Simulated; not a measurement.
Single-point calculation of ReP₃

ReP₃ (8 atoms in the cell), computed with DFT PBE, scalar-relativistic, plane waves, PAW, no spin polarisation.

The structure was made by swapping elements on the sites of another compound; it need not be a known phase. It belongs to a series of runs on one base structure; here: RuBr3 type (P6_3/mcm, No. 193). Figures and captions count atoms from 1; the log counts them from 0 in places.

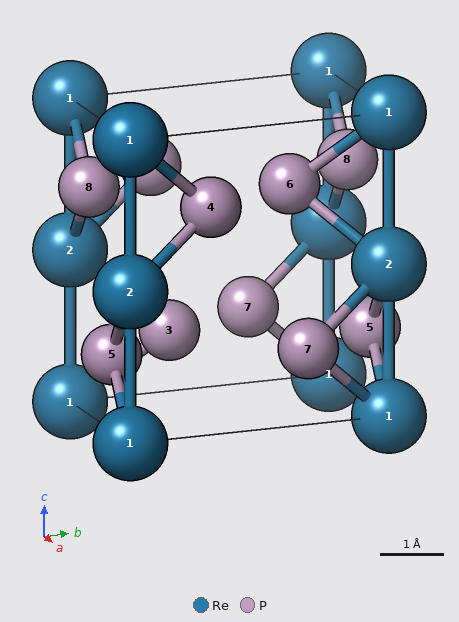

**Figure 1.** The input geometry (ball-and-stick view of the cell of the calculation, seen slightly off an axis; atoms are numbered from 1 in the order of the input). Near neighbours in the crystal (not all of them lie inside the picture): Re has 6 P at 2.10 Å and 2 Re at 2.47 Å; P has 2 Re at 2.10 Å.

**Input**
```yaml
crystal:
  lattice:
    - [5.4585291873, 0.0, 0.0]
    - [-2.7292645937, 4.7272249434, 0.0]
    - [0.0, 0.0, 4.9312205471]
  atoms:
    - { symbol: Re, position: [0.0, 0.0, 0.0] }
    - { symbol: Re, position: [0.0, 0.0, 0.5] }
    - { symbol: P, position: [0.3115, 0.3115, 0.25] }
    - { symbol: P, position: [0.0, 0.3115, 0.75] }
    - { symbol: P, position: [0.6885, 0.0, 0.25] }
    - { symbol: P, position: [0.6885, 0.6885, 0.75] }
    - { symbol: P, position: [0.0, 0.6885, 0.25] }
    - { symbol: P, position: [0.3115, 0.0, 0.75] }
basis:
  ecutwfc: 420
kpoints:
  mp_grid: { grid: [6, 6, 4] }
hamiltonian:
  xc: pbe
scf:
  occupations: { method: gaussian, width: 0.1 }
  lower_state_search: "off"
output:
  forces: true
  stress: true
  eigenvalues: true
```

Launch command:
```bash
dft run input.yaml --threads 1 --pin off --max-ram 2560MiB --backend cpu --events-out ev --progress --plain --runs-dir out
```

**Log**
```
Engine: dft, aarch64-unknown-linux-gnu
Pseudopotentials: kind: paw
Pseudopotential: Re, paw, valence charge 15, recommended cutoff 420 eV (normal), Re.paw
Pseudopotential: P, paw, valence charge 5, recommended cutoff 420 eV (normal), P.paw
Functional definition: PBE
  parameter kappa = 0.804
  parameter beta = 0.06672455060314922
  exchange = pbe_x(kappa = kappa, mu = beta*pi^2/3)
  correlation = pbe_c(beta = beta)
Crystal: 8 atoms, lattice volume = 127.244 Å³
Basis set: ecut = 420 eV, 2483 PW (Γ), exchange–correlation on 80×80×72 points (8 copies of the dense FFT grid, shifted against one another)
Bands: 38, of which v1, the nominal top of the filled ones, is band 30 counted from 1 (29 counted from 0)
Symmetry: 24 space group operations
Space group: P63/mcm (ITA 193), of the structure as read, at distance tolerance 5.0e-5 Å
k-points: 21 of 144
Non-local potential: Re, projectors of the file, l = 0: 3, l = 1: 2, l = 2: 2, l = 3: 1
Non-local potential: P, projectors of the file, l = 0: 2, l = 1: 2, l = 2: 2
PAW form: soft (Blöchl's): semilocal exchange-correlation on the pseudo side does not see the compensation charge
PAW one-centre angular grid: Re, 590 points (default); XC on 64 Gauss nodes
PAW one-centre angular grid: P, 110 points (default); XC on 64 Gauss nodes
Initial density: superposition of atomic densities (neutral atoms: chi_scale 0, normalization atom), corrected by the library's trained network
Initial wavefunctions: pseudopotential atomic-orbital guess
Functional: x = pbe(κ = 0.804, μ = 0.2195149727645171), c = pbe(β = 0.06672455060314922)
SCF iter   1: F=—  HF=-26255.571573 eV  |F-HF|=—  |Δ(HF+E_count)|=         —  Δρ=1.70e-2  dr2=5.33e-1  ethr=1.77e-3  ⟨swp⟩=9.2  Hψ=4131  notcnv=0
preconditioner: auto → Kerker (q_TF=auto, 2.407 Å⁻¹)  [metal: Δε(μ)=0.035 eV  Ē_g=7.928 eV  σ=0.100 eV  W_gap=0.20  n_scr=26 (ndim 8)  ℏωp=21.8 eV  f_vac=0.000  D(μ)=5.65/eV (n_scr^D=46)]
SCF iter   2: F=—  HF=-26255.473805 eV  |F-HF|=—  |Δ(HF+E_count)|=   9.78e-2  Δρ=6.39e-3  dr2=4.10e-2  ethr=8.89e-4  ⟨swp⟩=3.0  Hψ=1457  notcnv=0  defer=35
SCF iter   3: F=—  HF=-26255.462476 eV  |F-HF|=—  |Δ(HF+E_count)|=   1.13e-2  Δρ=2.98e-3  dr2=1.06e-2  ethr=6.83e-5  ⟨swp⟩=1.0  Hψ=762  notcnv=0  defer=35
SCF iter   4: F=—  HF=-26255.459575 eV  |F-HF|=—  |Δ(HF+E_count)|=   2.90e-3  Δρ=4.80e-4  dr2=3.71e-4  ethr=1.76e-5  ⟨swp⟩=2.4  Hψ=1207  notcnv=0  defer=35
SCF iter   5: F=—  HF=-26255.459612 eV  |F-HF|=—  |Δ(HF+E_count)|=   3.73e-5  Δρ=9.39e-5  dr2=1.77e-5  ethr=6.18e-7  ⟨swp⟩=2.7  Hψ=1240  notcnv=0  defer=35
SCF iter   6: F=—  HF=-26255.459608 eV  |F-HF|=—  |Δ(HF+E_count)|=   4.04e-6  Δρ=2.49e-5  dr2=9.37e-7  ethr=2.94e-8  ⟨swp⟩=2.1  Hψ=1067  notcnv=0  defer=35
SCF iter   7: F=-26255.459608 eV  HF=-26255.459608 eV  |F-HF|=2.44e-8  |Δ(HF+E_count)|=   4.80e-7  Δρ=5.59e-6  dr2=4.81e-8  ethr=1.67e-10  ⟨swp⟩=11.1  Hψ=3810  notcnv=0
SCF 1 converged in 7 iterations: F = -26255.459608 eV  dr2 = 4.81e-8
  greatest PAW one-centre occupation: 1.002 electrons in one spin orbital (limit 2), on the Re atom at site 1 (counted from 0), in its partial waves of l = 1
```

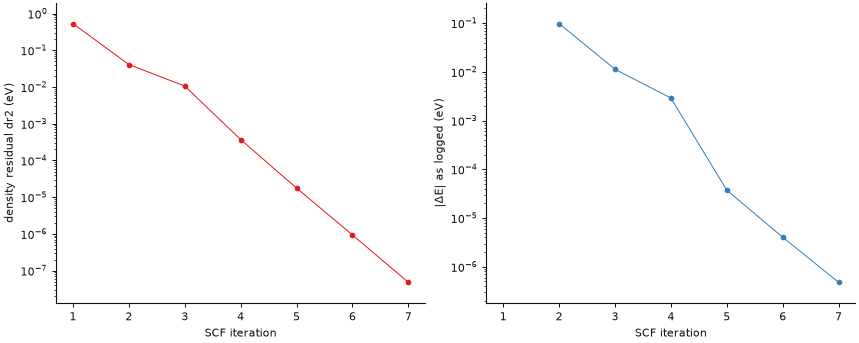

**Figure 2.** Convergence of the self-consistent field: density residual dr2 and size of the energy change against the SCF iteration. The residual falls at every step.

```
SCF converged after 7 iterations
Free energy (F): -26255.459608 eV
Harris-Foulkes:  -26255.459608 eV  (|F-HF|=2.44e-8)
Internal energy: -26255.431770 eV  (E = F + TS)
E sigma→0 (E₀):  -26255.445689 eV
Entropy (-TS):   -0.027838 eV (-3.480 meV/atom)
Fermi energy:    12.443285 eV
--- Per-component energies (eV) ---
  E_band       = -349.149493
  E_kinetic    = 1588.986594
  E_local      = -4840.449637  (includes V_loc(G=0)·N_el)
  E_nonlocal   = 308.088079
  E_hartree    = 1968.685827
  E_xc         = -1199.550076
  E_vxc        = -1001.952186  (∫ρ·V_xc dr)
  E_paw        = -20741.137184  (= ΣΔE_a)
  E_vpaw       = -341.199037  (= ΣTr[D̂ρ^β])
  E_aug_tail   = -0.000131  (compensation charges beyond the density's cutoff)
  E_ewald      = -3340.055243
  E_smearing   = -0.027838  (= −TS)
  E_closure    = -0.000000  (closes the sum)
  Σ components = -26255.459608   (vs F -26255.459608, Δ=0.00e0)
--- Forces (eV/Å), atoms counted from 1 ---
  atom   1  Re     0.00000000     0.00000000     0.00000000
  atom   2  Re     0.00000000    -0.00000000    -0.00000000
  atom   3  P      5.22298325     9.04647236     0.00000000
  atom   4  P     -5.22298325     9.04647236    -0.00000000
  atom   5  P    -10.44596651    -0.00000000     0.00000000
  atom   6  P     -5.22298325    -9.04647236    -0.00000000
  atom   7  P      5.22298325    -9.04647236     0.00000000
  atom   8  P     10.44596651     0.00000000     0.00000000
  max |Σ_I F_I| component: 1.78e-15 eV/Å
--- Stress (GPa, compression-positive) ---
       62.580482       0.000000       0.000000
        0.000000      62.580482       0.000000
        0.000000       0.000000     100.205874
  P = ⅓ Tr σ = 75.1223 GPa (751.223 kbar)
--- Band table (eV; the first three rows and the last of 21) ---
  k-point 0: bands = ["-67.4452", "-67.2732", "-31.0854", "-29.9182", "-29.9182", "-29.6220", "-29.6220", "-29.0275", "-2.6234", "0.3145", "0.3145", "2.7262", "2.8152", "2.8152", "3.5806", "4.5926", "4.5926", "4.7633", "7.0541", "7.0541", "8.5692", "9.4927", "9.7578", "9.7578", "10.0650", "10.0650", "10.5462", "10.5462", "10.9767", "12.1834", "12.1834", "12.2057", "14.7743", "14.7743", "15.4140", "15.5587", "15.5587", "15.5612"]
  k-point 1: bands = ["-67.4203", "-67.2986", "-30.8111", "-29.8760", "-29.8760", "-29.6665", "-29.6665", "-29.3600", "-2.0916", "0.6578", "0.6578", "1.1424", "2.4375", "2.4375", "4.4260", "4.9828", "4.9828", "6.5622", "6.7493", "6.7493", "8.8957", "9.0787", "9.0787", "9.2527", "9.2527", "9.6308", "9.6908", "11.1475", "11.1475", "11.2487", "12.5285", "12.5285", "14.3525", "14.3525", "14.5787", "14.9303", "15.7976", "15.7976"]
  k-point 2: bands = ["-67.3597", "-67.3597", "-30.1143", "-30.1143", "-29.7723", "-29.7723", "-29.7723", "-29.7723", "-0.7265", "-0.7265", "1.5240", "1.5240", "1.5240", "1.5240", "5.9703", "5.9703", "5.9703", "5.9703", "6.6109", "6.6109", "8.5091", "8.5091", "8.5091", "8.5091", "9.2108", "9.2108", "9.8449", "9.8449", "12.0960", "12.0960", "12.0960", "12.0960", "13.6725", "13.6725", "15.2135", "15.2135", "15.2135", "15.2135"]
  k-point 20: bands = ["-67.3597", "-67.3597", "-30.1142", "-30.1142", "-29.7725", "-29.7725", "-29.7725", "-29.7725", "0.1326", "0.1326", "0.9697", "0.9697", "0.9697", "0.9697", "5.6889", "5.6889", "5.6889", "5.6889", "7.3277", "7.3277", "7.7281", "7.7281", "7.7281", "7.7281", "9.2484", "9.2484", "12.4580", "12.4580", "12.4580", "12.4580", "13.2195", "13.2195", "14.4278", "14.4278", "14.4278", "14.4278", "14.9874", "14.9874"]
```

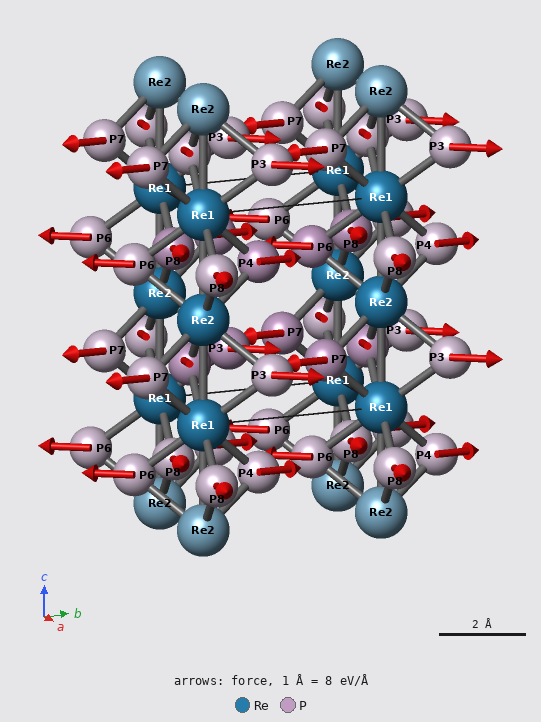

**Figure 3.** Forces on the atoms as red arrows (ball-and-stick view of the cell of the calculation, seen slightly off an axis; neighbours outside the cell are drawn fainter; atoms are numbered from 1 in the order of the input). The largest act on all 6 P atoms (10.45 eV/Å). The geometry is not a stationary point of this energy.

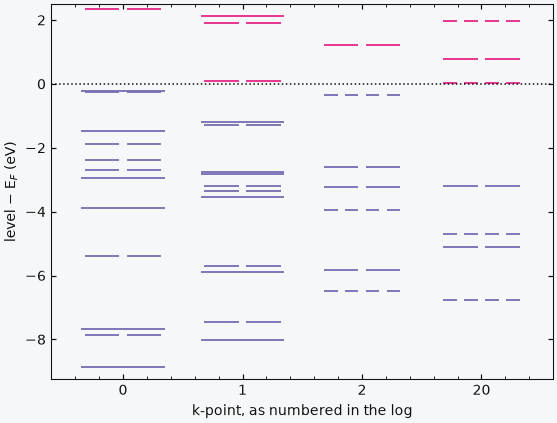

**Figure 4.** Kohn–Sham levels near the Fermi level (dotted) at the few k-points that the log prints; levels within 0.02 eV of each other stand side by side. The system is metallic on the full mesh.

**Results in brief**

```json
{"quantity": "outcome", "value": "converged"}
{"quantity": "space group (tolerance 0.01 Å)", "value": "P6₃/mcm (193)"}
{"quantity": "electrons treated", "value": "60"}
{"quantity": "free energy", "value": "−26255.4596 eV"}
{"quantity": "Fermi energy", "value": "12.443 eV"}
{"quantity": "gap on the k-point mesh", "value": "none (metallic)"}
{"quantity": "pressure", "value": "75.12 GPa"}
{"quantity": "largest force (length of the vector)", "value": "10.446 eV/Å"}
{"quantity": "hardware", "value": "1 thread of Arm Neoverse V1, 24 GiB of memory available, shared host"}
{"quantity": "wall time", "value": "6.6 s"}
{"quantity": "peak memory", "value": "0.39 GiB"}
```

Spin–orbit coupling is left out, which matters for Re. The cell is under a pressure of 75 GPa at this level, so it is not at its equilibrium volume.
